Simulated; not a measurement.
**Run report: CH₈AlN, nudged elastic band**

System: CH₈AlN.
Method: RKS LDA/6-31G*.

It belongs to a series of runs on one base structure; here: band between the two ends. Figures and captions count atoms from 1; the log counts them from 0 in places.

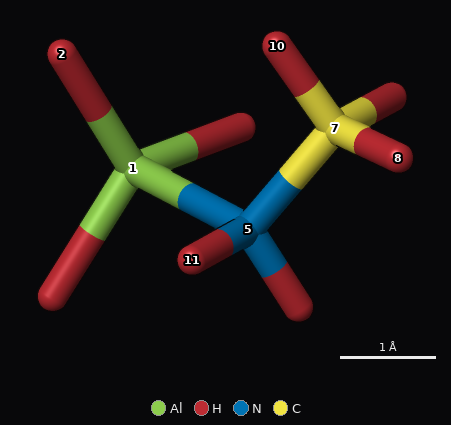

*The starting structure (stick view, seen at a tilt; atoms are numbered from 1 in the order of the input). Sticks mark near contacts.*

Bond lengths as drawn: Al–H 1.62 Å, Al–N 2.03 Å, C–H 1.10 to 1.11 Å, C–N 1.47 Å and H–N 1.03 Å.

**Input file**
```yaml
crystal:
  periodic: [false, false, false]
  atoms:
    - { symbol: Al, position_ang: [0.051834, -0.085567, 0.31123] }
    - { symbol: H, position_ang: [-0.072221, 0.635787, 1.756307] }
    - { symbol: H, position_ang: [1.530595, -0.165561, -0.344847] }
    - { symbol: H, position_ang: [-1.215839, 0.007765, -0.69053] }
    - { symbol: "N", position_ang: [-0.108795, -2.013982, 0.928576] }
    - { symbol: H, position_ang: [-0.0989, -2.624245, 0.097713] }
    - { symbol: C, position_ang: [0.969996, -2.368428, 1.855644] }
    - { symbol: H, position_ang: [0.903271, -3.410397, 2.218923] }
    - { symbol: H, position_ang: [1.933298, -2.212748, 1.340574] }
    - { symbol: H, position_ang: [0.93359, -1.671497, 2.710515] }
    - { symbol: H, position_ang: [-1.031928, -2.133226, 1.371896] }
basis:
  gaussian: { orbitals: "6-31G*" }
hamiltonian:
  xc: lda
neb:
  order_check: false
  images: 5
  f_tol: 0.05
  max_iterations: 60
  final_atoms:
    - { symbol: Al, position_ang: [0.37020386, -0.68251501, -0.59099049] }
    - { symbol: H, position_ang: [-1.03298594, -0.34195884, 3.05821212] }
    - { symbol: H, position_ang: [1.84095171, -0.05235904, -0.65905001] }
    - { symbol: H, position_ang: [-0.87355361, -0.35484129, -1.54234468] }
    - { symbol: "N", position_ang: [0.09998225, -1.89059558, 0.68979349] }
    - { symbol: H, position_ang: [-0.81751787, -2.34112348, 0.77826572] }
    - { symbol: C, position_ang: [1.0502951, -2.36053776, 1.66538933] }
    - { symbol: H, position_ang: [1.21006758, -3.45755351, 1.61236764] }
    - { symbol: H, position_ang: [2.0301474, -1.87574873, 1.49040715] }
    - { symbol: H, position_ang: [0.74330857, -2.1125147, 2.70592972] }
    - { symbol: H, position_ang: [-0.82599805, -0.57235107, 2.34802102] }
  initial_path:
    images:
      - { positions_ang: [[0.051834, -0.085567, 0.31123], [-0.072221, 0.635787, 1.756307], [1.530595, -0.165561, -0.344847], [-1.215839, 0.007765, -0.69053], [-0.108795, -2.013982, 0.928576], [-0.0989, -2.624245, 0.097713], [0.969996, -2.368428, 1.855644], [0.903271, -3.410397, 2.218923], [1.933298, -2.212748, 1.340574], [0.93359, -1.671497, 2.710515], [-1.031928, -2.133226, 1.371896]] }
      - { positions_ang: [[0.0366969, -0.05697426, 0.20688841], [-0.06252553, 0.42071693, 1.8067173], [1.47941865, -0.10256836, -0.47868962], [-1.2518075, 0.00013482, -0.73257654], [-0.03542749, -2.04480636, 0.84923135], [-0.1933392, -2.70586069, 0.11320839], [0.93503548, -2.39356109, 1.8726372], [0.94205106, -3.4542485, 2.13065188], [1.9055982, -2.11936374, 1.52230076], [0.72089248, -1.81831749, 2.74022007], [-0.68169205, -1.76725027, 1.5254118]] }
      - { positions_ang: [[0.02155979, -0.02838152, 0.10254682], [-0.05283006, 0.20564687, 1.85712761], [1.42824231, -0.03957571, -0.61253223], [-1.287776, -0.00749537, -0.77462309], [0.03794002, -2.07563071, 0.7698867], [-0.2877784, -2.78747638, 0.12870378], [0.90007496, -2.41869418, 1.8896304], [0.98083112, -3.4981, 2.04238076], [1.87789841, -2.02597949, 1.70402751], [0.50819496, -1.96513797, 2.76992514], [-0.3314561, -1.40127454, 1.6789276]] }
      - { positions_ang: [[0.00642269, 0.00021122, -0.00179476], [-0.04313458, -0.0094232, 1.90753791], [1.37706596, 0.02341693, -0.74637485], [-1.3237445, -0.01512555, -0.81666963], [0.11130753, -2.10645507, 0.69054205], [-0.3822176, -2.86909208, 0.14419917], [0.86511443, -2.44382727, 1.9066236], [1.01961117, -3.5419515, 1.95410964], [1.85019861, -1.93259523, 1.88575427], [0.29549743, -2.11195846, 2.79963021], [0.01877985, -1.0352988, 1.8324434]] }
      - { positions_ang: [[0.12768308, -0.22736419, -0.19819334], [-0.37308504, -0.12026841, 2.29109598], [1.53169454, -0.00184173, -0.71726657], [-1.17368087, -0.12836413, -1.05856131], [0.10753244, -2.0345019, 0.69029253], [-0.52731769, -2.69310254, 0.35555469], [0.92684132, -2.4160641, 1.82621218], [1.08309664, -3.51381884, 1.84019564], [1.91018154, -1.91364639, 1.75397189], [0.44476781, -2.11214387, 2.76839671], [-0.26281278, -0.88098289, 2.00430261]] }
      - { positions_ang: [[0.24894347, -0.4549396, -0.39459192], [-0.70303549, -0.23111363, 2.67465405], [1.68632313, -0.02710038, -0.68815829], [-1.02361724, -0.24160271, -1.300453], [0.10375734, -1.96254874, 0.69004301], [-0.67241778, -2.51711301, 0.5669102], [0.98856821, -2.38830093, 1.74580075], [1.14658211, -3.48568617, 1.72628164], [1.97016447, -1.89469756, 1.62218952], [0.59403819, -2.11232929, 2.73716322], [-0.54440541, -0.72666698, 2.17616181]] }
      - { positions_ang: [[0.37020386, -0.68251501, -0.59099049], [-1.03298594, -0.34195884, 3.05821212], [1.84095171, -0.05235904, -0.65905001], [-0.87355361, -0.35484129, -1.54234468], [0.09998225, -1.89059558, 0.68979349], [-0.81751787, -2.34112348, 0.77826572], [1.0502951, -2.36053776, 1.66538933], [1.21006758, -3.45755351, 1.61236764], [2.0301474, -1.87574873, 1.49040715], [0.74330857, -2.1125147, 2.70592972], [-0.82599805, -0.57235107, 2.34802102]] }
```

Machine: 1 thread of Arm Neoverse V2, 24 GiB of memory available, shared host.

Command:
```bash
dft run input.yaml --threads 1 --pin off --max-ram 2048MiB --backend cpu --events-out ev --progress --plain --runs-dir out
```

**What the program printed**
```
Engine: dft, aarch64-unknown-linux-gnu
Functional definition: SPW92
  exchange = slater_x
  correlation = pw_c
919 factors; their error is unknown
mean field evaluation 1: about -9194.2585 eV, gradient 5.5e1 eV
mean field evaluation 2: about -9183.9013 eV, gradient 8.7e1 eV
mean field evaluation 4: about -9200.9958 eV, gradient 4.3e0 eV
mean field evaluation 8: about -9200.9939 eV, gradient 4.8e-2 eV
mean field -9200.99388082 eV, -338.1302884623 hartree, gradient 2.2e-5 eV, S^2 0.000000; 0 other end points of the search recorded, 0 dependent functions left out
the calculation of the forces begins
reference -9200.99392226 eV, -338.1302899853 hartree; 17, 17 occupied and 48, 48 virtual orbitals, 919 factors
919 factors; their error is unknown
mean field evaluation 16: about -9190.0984 eV, gradient 6.7e1 eV
mean field evaluation 32: about -9200.1928 eV, gradient 1.7e-5 eV
mean field -9200.19280229 eV, -338.1008493694 hartree, gradient 1.7e-5 eV, S^2 0.000000; 0 other end points of the search recorded, 0 dependent functions left out
[... from here on the field's lines of each further geometry are left out, up to the last ...]
NEB iter   1: max|band force component| = 3.967e0 eV/Å  barrier→ = 3.7740 eV  barrier← = 2.9729 eV  Δτ_max = 0.2000 Å  (177 SCF iters)
NEB iter   2: max|band force component| = 2.412e0 eV/Å  barrier→ = 2.3713 eV  barrier← = 1.5702 eV  Δτ_max = 0.2000 Å  (137 SCF iters)
NEB iter   3: max|band force component| = 1.844e0 eV/Å  barrier→ = 1.7850 eV  barrier← = 0.9839 eV  Δτ_max = 0.2000 Å  (141 SCF iters)
NEB iter   4: max|band force component| = 6.822e-1 eV/Å  barrier→ = 1.4587 eV  barrier← = 0.6576 eV  Δτ_max = 0.1156 Å  (134 SCF iters)
NEB iter   5: max|band force component| = 5.536e-1 eV/Å  barrier→ = 1.3938 eV  barrier← = 0.5927 eV  CI = image 3  Δτ_max = 0.1987 Å  (133 SCF iters)
NEB iter   6: max|band force component| = 3.427e-1 eV/Å  barrier→ = 1.4738 eV  barrier← = 0.6727 eV  CI = image 3  Δτ_max = 0.1992 Å  (140 SCF iters)
NEB iter   7: max|band force component| = 4.222e-1 eV/Å  barrier→ = 1.3989 eV  barrier← = 0.5979 eV  CI = image 3  Δτ_max = 0.0993 Å  (134 SCF iters)
NEB iter   8: max|band force component| = 3.760e-1 eV/Å  barrier→ = 1.3656 eV  barrier← = 0.5645 eV  CI = image 3  Δτ_max = 0.1010 Å  (136 SCF iters)
NEB iter   9: max|band force component| = 1.990e-1 eV/Å  barrier→ = 1.3419 eV  barrier← = 0.5408 eV  CI = image 3  Δτ_max = 0.1974 Å  (137 SCF iters)
NEB iter  10: max|band force component| = 2.233e-1 eV/Å  barrier→ = 1.3258 eV  barrier← = 0.5247 eV  CI = image 3  Δτ_max = 0.0998 Å  (133 SCF iters)
NEB iter  11: max|band force component| = 1.762e-1 eV/Å  barrier→ = 1.3187 eV  barrier← = 0.5176 eV  CI = image 3  Δτ_max = 0.2000 Å  (134 SCF iters)
NEB iter  12: max|band force component| = 2.438e-1 eV/Å  barrier→ = 1.3088 eV  barrier← = 0.5078 eV  CI = image 3  Δτ_max = 0.1000 Å  (135 SCF iters)
NEB iter  13: max|band force component| = 2.503e-1 eV/Å  barrier→ = 1.3076 eV  barrier← = 0.5065 eV  CI = image 3  Δτ_max = 0.0501 Å  (136 SCF iters)
NEB iter  14: max|band force component| = 1.538e-1 eV/Å  barrier→ = 1.3047 eV  barrier← = 0.5037 eV  CI = image 3  Δτ_max = 0.0502 Å  (129 SCF iters)
NEB iter  15: max|band force component| = 1.158e-1 eV/Å  barrier→ = 1.3031 eV  barrier← = 0.5020 eV  CI = image 3  Δτ_max = 0.0502 Å  (130 SCF iters)
NEB iter  16: max|band force component| = 1.216e-1 eV/Å  barrier→ = 1.3019 eV  barrier← = 0.5008 eV  CI = image 3  Δτ_max = 0.0500 Å  (130 SCF iters)
NEB iter  17: max|band force component| = 1.285e-1 eV/Å  barrier→ = 1.3011 eV  barrier← = 0.5000 eV  CI = image 3  Δτ_max = 0.1001 Å  (130 SCF iters)
NEB iter  18: max|band force component| = 1.304e-1 eV/Å  barrier→ = 1.3005 eV  barrier← = 0.4994 eV  CI = image 3  Δτ_max = 0.0999 Å  (127 SCF iters)
NEB iter  19: max|band force component| = 1.392e-1 eV/Å  barrier→ = 1.3002 eV  barrier← = 0.4991 eV  CI = image 3  Δτ_max = 0.1001 Å  (120 SCF iters)
NEB iter  20: max|band force component| = 1.446e-1 eV/Å  barrier→ = 1.3001 eV  barrier← = 0.4990 eV  CI = image 3  Δτ_max = 0.0500 Å  (128 SCF iters)
NEB iter  21: max|band force component| = 1.600e-1 eV/Å  barrier→ = 1.2997 eV  barrier← = 0.4986 eV  CI = image 3  Δτ_max = 0.0250 Å  (122 SCF iters)
NEB iter  22: max|band force component| = 1.445e-1 eV/Å  barrier→ = 1.2996 eV  barrier← = 0.4985 eV  CI = image 3  Δτ_max = 0.0251 Å  (124 SCF iters)
NEB iter  23: max|band force component| = 1.425e-1 eV/Å  barrier→ = 1.2995 eV  barrier← = 0.4985 eV  CI = image 3  Δτ_max = 0.0500 Å  (122 SCF iters)
NEB iter  24: max|band force component| = 1.405e-1 eV/Å  barrier→ = 1.2995 eV  barrier← = 0.4984 eV  CI = image 3  Δτ_max = 0.1002 Å  (122 SCF iters)
NEB iter  25: max|band force component| = 1.262e-1 eV/Å  barrier→ = 1.2994 eV  barrier← = 0.4983 eV  CI = image 3  Δτ_max = 0.2000 Å  (118 SCF iters)
NEB iter  26: max|band force component| = 1.213e-1 eV/Å  barrier→ = 1.2994 eV  barrier← = 0.4983 eV  CI = image 3  Δτ_max = 0.2000 Å  (121 SCF iters)
NEB iter  27: max|band force component| = 3.306e-1 eV/Å  barrier→ = 1.2994 eV  barrier← = 0.4984 eV  CI = image 3  Δτ_max = 0.0998 Å  (129 SCF iters)
NEB iter  28: max|band force component| = 2.063e-1 eV/Å  barrier→ = 1.2994 eV  barrier← = 0.4983 eV  CI = image 3  Δτ_max = 0.0775 Å  (126 SCF iters)
NEB iter  29: max|band force component| = 1.727e-1 eV/Å  barrier→ = 1.2994 eV  barrier← = 0.4983 eV  CI = image 3  Δτ_max = 0.0468 Å  (114 SCF iters)
NEB iter  30: max|band force component| = 8.573e-2 eV/Å  barrier→ = 1.2994 eV  barrier← = 0.4983 eV  CI = image 3  Δτ_max = 0.0358 Å  (113 SCF iters)
NEB iter  31: max|band force component| = 1.589e-1 eV/Å  barrier→ = 1.2994 eV  barrier← = 0.4983 eV  CI = image 3  Δτ_max = 0.0179 Å  (107 SCF iters)
the calculation of the forces begins
reference -9200.17037880 eV, -338.1000253214 hartree; 17, 17 occupied and 48, 48 virtual orbitals, 919 factors
919 factors; their error is unknown
mean field evaluation 1248: about -9198.7859 eV, gradient 1.8e1 eV
mean field -9199.69447815 eV, -338.0825362952 hartree, gradient 4.5e-5 eV, S^2 0.000000; 1 other end points of the search recorded, 0 dependent functions left out
the calculation of the forces begins
reference -9199.69451868 eV, -338.0825377844 hartree; 17, 17 occupied and 48, 48 virtual orbitals, 919 factors
NEB iter  32: max|band force component| = 2.390e-2 eV/Å  barrier→ = 1.2994 eV  barrier← = 0.4983 eV  CI = image 3  Δτ_max = 0.0000 Å  (240 SCF iters)
```

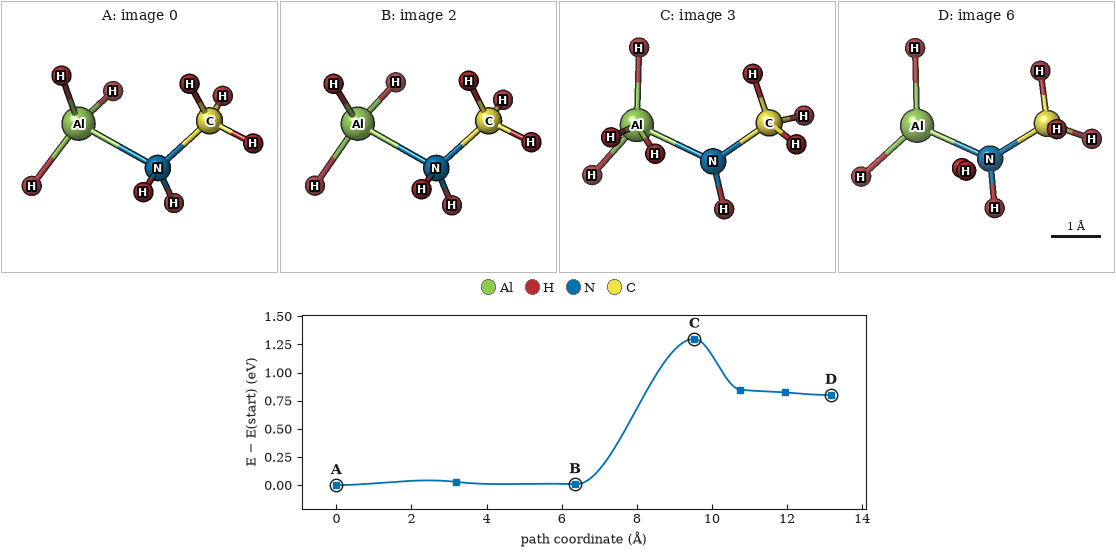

*Images of the last band (counted from 0; ball-and-stick, seen at a tilt) above the energy along the path; the line is a cubic interpolation that uses the forces.*

The highest image is number 3, 1.299 eV above the start and 0.498 eV above the end (the climbing image); the end lies 0.801 eV above the start. The path is 13.17 Å long. The band converged in 32 iterations.

```
Total energy: -9199.69451868 eV, -338.0825377844 hartree
Atom 0 at     0.135953    -0.488381    -0.086197 Å, force    -0.000265    -0.000181    -0.000396 eV/Å
Atom 1 at    -0.443871     0.419670     1.435647 Å, force    -0.000093    -0.000269     0.000167 eV/Å
Atom 2 at     1.655423    -0.019626    -0.267606 Å, force    -0.000027     0.000098    -0.000064 eV/Å
Atom 3 at    -1.063946    -0.281429    -1.124676 Å, force    -0.000031    -0.000113     0.000010 eV/Å
Atom 4 at    -0.096688    -1.921574     1.116543 Å, force     0.001071    -0.000204     0.001019 eV/Å
Atom 5 at    -0.920624    -2.525167     1.023552 Å, force    -0.000370     0.000545    -0.000404 eV/Å
Atom 6 at     1.001936    -2.552988     1.810409 Å, force    -0.000323    -0.000131    -0.000080 eV/Å
Atom 7 at     1.462889    -3.384862     1.236527 Å, force     0.000163    -0.000016    -0.000037 eV/Å
Atom 8 at     1.800287    -1.805043     1.983305 Å, force    -0.000088    -0.000002     0.000168 eV/Å
Atom 9 at     0.703332    -2.949662     2.801615 Å, force    -0.000048    -0.000067    -0.000254 eV/Å
Atom 10 at    -0.439789    -0.533036     1.626882 Å, force     0.000010     0.000341    -0.000129 eV/Å
Dipole moment:    -0.048351    -0.397242     0.231794 e Å
this run last wrote the band of iteration 32 to [file]
```

**The last band as extended XYZ (Å, eV, eV/Å)**
```
11
Properties=species:S:1:pos:R:3:forces:R:3 image=0 energy=-9200.99388
Al    0.0518   -0.0856    0.3112   -0.0019  -0.0019  -0.0006
H    -0.0722    0.6358    1.7563    0.0013   0.0000  -0.0001
H     1.5306   -0.1656   -0.3448   -0.0005  -0.0008  -0.0011
H    -1.2158    0.0078   -0.6905    0.0000  -0.0004   0.0006
N    -0.1088   -2.0140    0.9286    0.0057   0.0060   0.0022
H    -0.0989   -2.6242    0.0977    0.0016   0.0004   0.0031
C     0.9700   -2.3684    1.8556   -0.0116   0.0000  -0.0091
H     0.9033   -3.4104    2.2189    0.0005  -0.0049   0.0015
H     1.9333   -2.2127    1.3406    0.0031   0.0018  -0.0005
H     0.9336   -1.6715    2.7105   -0.0013   0.0012   0.0038
H    -1.0319   -2.1332    1.3719    0.0030  -0.0013   0.0002
11
Properties=species:S:1:pos:R:3:forces:R:3 image=1 energy=-9200.96445
Al    0.1034   -0.0176    0.3868   -0.0025  -0.0030   0.0001
H    -1.1489    0.8054    0.9994   -0.0138   0.0004  -0.0136
H     1.5712    0.3027    0.9911   -0.0036   0.0084   0.0118
H     0.0198   -0.4577   -1.1681    0.0146  -0.0115  -0.0055
N    -0.2186   -1.8257    1.2774    0.0043  -0.0198  -0.0070
H    -0.8578   -2.3591    0.6684   -0.0025   0.0204   0.0305
C     1.0144   -2.5793    1.5247    0.0002  -0.0027  -0.0122
H     0.8379   -3.5295    2.0629   -0.0042   0.0025  -0.0164
H     1.4976   -2.7918    0.5555    0.0019   0.0125   0.0026
H     1.7028   -1.9387    2.1015   -0.0019  -0.0176  -0.0027
H    -0.7270   -1.6509    2.1565    0.0076   0.0105   0.0126
11
Properties=species:S:1:pos:R:3:forces:R:3 image=2 energy=-9200.98609
Al    0.1444   -0.1691    0.1531    0.0014  -0.0088  -0.0016
H    -1.2154    0.6985    0.2862    0.0086  -0.0048   0.0182
H     1.5201    0.4844    0.7052    0.0036  -0.0004  -0.0112
H     0.2717   -1.1864   -1.1025   -0.0157   0.0174   0.0004
N    -0.1123   -1.5533    1.6219   -0.0075  -0.0099  -0.0065
H    -1.0743   -1.9213    1.5848    0.0001  -0.0028  -0.0123
C     0.8702   -2.6327    1.4885    0.0247  -0.0137  -0.0031
H     0.7197   -3.1167    0.5089    0.0088  -0.0056   0.0060
H     1.8793   -2.1842    1.4818   -0.0050   0.0045   0.0111
H     0.8041   -3.3839    2.2972   -0.0142   0.0052   0.0028
H    -0.0128   -1.0775    2.5309   -0.0048   0.0190  -0.0038
11
Properties=species:S:1:pos:R:3:forces:R:3 image=3 energy=-9199.69448
Al    0.1360   -0.4884   -0.0862   -0.0003  -0.0002  -0.0004
H    -0.4439    0.4197    1.4356   -0.0001  -0.0003   0.0002
H     1.6554   -0.0196   -0.2676    0.0000   0.0001  -0.0001
H    -1.0639   -0.2814   -1.1247    0.0000  -0.0001   0.0000
N    -0.0967   -1.9216    1.1165    0.0011  -0.0002   0.0010
H    -0.9206   -2.5252    1.0236   -0.0004   0.0005  -0.0004
C     1.0019   -2.5530    1.8104   -0.0003  -0.0001  -0.0001
H     1.4629   -3.3849    1.2365    0.0002   0.0000   0.0000
H     1.8003   -1.8050    1.9833   -0.0001   0.0000   0.0002
H     0.7033   -2.9497    2.8016    0.0000  -0.0001  -0.0003
H    -0.4398   -0.5330    1.6269    0.0000   0.0003  -0.0001
11
Properties=species:S:1:pos:R:3:forces:R:3 image=4 energy=-9200.14560
Al    0.1769   -0.6712   -0.1766    0.0034  -0.0128  -0.0080
H    -0.6901    0.7945    1.9471   -0.0124   0.0224   0.0232
H     1.5694    0.1135   -0.1085   -0.0031   0.0029   0.0053
H    -1.0985   -0.2822   -1.0604    0.0000  -0.0047  -0.0004
N     0.0638   -2.1537    0.8017    0.0084  -0.0122  -0.0165
H    -0.7900   -2.7190    0.7818    0.0063  -0.0099  -0.0109
C     1.0719   -2.6840    1.6831    0.0029  -0.0061  -0.0034
H     1.4613   -3.6700    1.3520   -0.0014  -0.0161   0.0119
H     1.9341   -1.9907    1.7159    0.0066  -0.0088  -0.0131
H     0.7118   -2.8032    2.7273   -0.0015   0.0123  -0.0001
H    -0.6157    0.0239    1.8924   -0.0092   0.0329   0.0120
11
Properties=species:S:1:pos:R:3:forces:R:3 image=5 energy=-9200.17034
Al    0.2326   -0.6688   -0.4105    0.0019  -0.0008  -0.0069
H    -0.6936    0.2505    2.6971    0.0023  -0.0122   0.0182
H     1.5907    0.1669   -0.2804    0.0017  -0.0009  -0.0065
H    -1.0008   -0.3773   -1.3867    0.0029  -0.0031  -0.0091
N     0.0873   -2.0830    0.6585    0.0001   0.0019  -0.0033
H    -0.7646   -2.6526    0.6383   -0.0010   0.0021  -0.0019
C     1.0262   -2.5148    1.6614   -0.0019   0.0043   0.0002
H     1.3574   -3.5637    1.5138   -0.0048   0.0020   0.0059
H     1.9299   -1.8776    1.6193   -0.0003   0.0021  -0.0026
H     0.6188   -2.4319    2.6929   -0.0032   0.0111   0.0004
H    -0.5889   -0.2898    2.1523    0.0023  -0.0066   0.0056
11
Properties=species:S:1:pos:R:3:forces:R:3 image=6 energy=-9200.19280
Al    0.3702   -0.6825   -0.5910    0.0087  -0.0183   0.0090
H    -1.0330   -0.3420    3.0582    0.0051  -0.0089  -0.0172
H     1.8410   -0.0524   -0.6591   -0.0171  -0.0060   0.0040
H    -0.8736   -0.3548   -1.5423    0.0001   0.0004   0.0036
N     0.1000   -1.8906    0.6898   -0.0010   0.0180  -0.0195
H    -0.8175   -2.3411    0.7783    0.0163   0.0086   0.0004
C     1.0503   -2.3605    1.6654    0.0181  -0.0053   0.0160
H     1.2101   -3.4576    1.6124   -0.0036   0.0189  -0.0009
H     2.0301   -1.8757    1.4904   -0.0244  -0.0118   0.0030
H     0.7433   -2.1125    2.7059    0.0045  -0.0057  -0.0165
H    -0.8260   -0.5724    2.3480   -0.0069   0.0101   0.0180
```

**Key numbers**

| quantity | value |
| --- | --- |
| outcome | converged |
| highest image above the start | 1.299 eV |
| highest image above the end | 0.498 eV |
| wall time | 3.3 min |
| peak memory | 0.1 GiB |

**Notes**

Whether the highest image is a saddle point, and of what order, was not checked.
